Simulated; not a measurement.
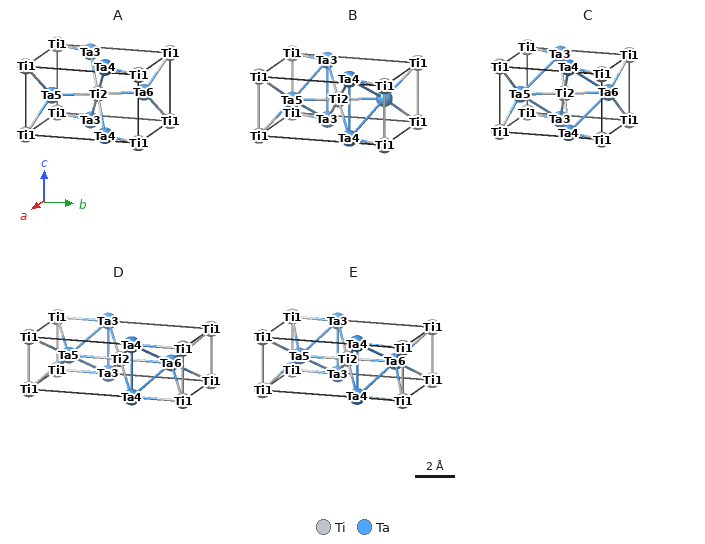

5 geometries from one relaxation of crystalline Ta$_{2}$Ti (built on the marcasite_58 type) (coarse preliminary run), in shuffled order. The picture is a ball-and-stick view of the cell of the calculation, seen slightly off an axis.

Case: marcasite type (Pnnm, No. 58).

Level of theory: DFT PBE, scalar-relativistic, plane waves, PAW. (plane-wave cutoff 420 eV; k-point mesh 4 × 4 × 6; occupations gaussian; smearing width 0.1 eV; no spin polarisation; cell and atoms relaxed; force threshold 0.04 eV/Å; at most 70 steps)

**Put them in the order of the run, from the start to the converged end.**

C, A, B, E, D. They are steps 0, 3, 6, 10, 24, at +2806 meV per atom, +1473 meV per atom, +962 meV per atom, +229 meV per atom relative to the last. The largest moves relative to the cell, 1.01 Å, are those of Ta3, Ta4, Ta5 and Ta6. Ta5 goes roughly along [−3 1 0]. Ti stays in place. The volume changes by +24.1 %, with a 4.547 → 4.659 Å (+2.4 %), b 5.550 → 8.369 Å (+50.8 %), c 3.465 → 2.783 Å (−19.7 %). Among the contacts that change: Ta3–Ta4 3.039 → 5.433 Å, Ta3–Ta6 3.302 → 4.987 Å, Ti1–Ta5 2.304 → 3.052 Å, Ta3–Ta3 3.465 → 2.783 Å. New near contacts form: Ti1–Ta5 (3.69 → 3.05 Å), Ti1–Ta6 (3.69 → 3.05 Å), Ti2–Ta3 (3.69 → 3.05 Å), Ti2–Ta4 (3.69 → 3.05 Å). Among the angles between lasting bonds that change: Ta3–Ti2–Ta4 82.5° → 125.7°, Ta3–Ti2–Ta6 91.9° → 117.3°, Ta3–Ti2–Ta5 88.1° → 62.7°. The space group (tolerance 0.01 Å) goes from Pnnm (No. 58) to Immm (No. 71). Over 20 accepted moves (24 points after the start) the energy falls by 2806 meV per atom. The largest force component goes from 3.3 to 0.0037 eV/Å. Pressure: 76.47 GPa at the start and 0.04 GPa at the end. The line search rejected the trial steps at points 20, 22 of the run, counted from 0. The SCF was repeated twice at an unchanged geometry on a basis and grid sized afresh for the cell, which shifted the energy by 124 meV per atom at most.

Run time: the PBE cell relaxation behind this (6 atoms in its input) took 5.7 min of wall time on one thread of AMD EPYC 7R43 (Zen 3), with a peak memory of 0.5 GiB. The command was `dft run input.yaml --threads 1 --pin off --max-ram 2560MiB --backend cpu --events-out ev --progress --plain --runs-dir out`. The host was shared, and the program was a development build.
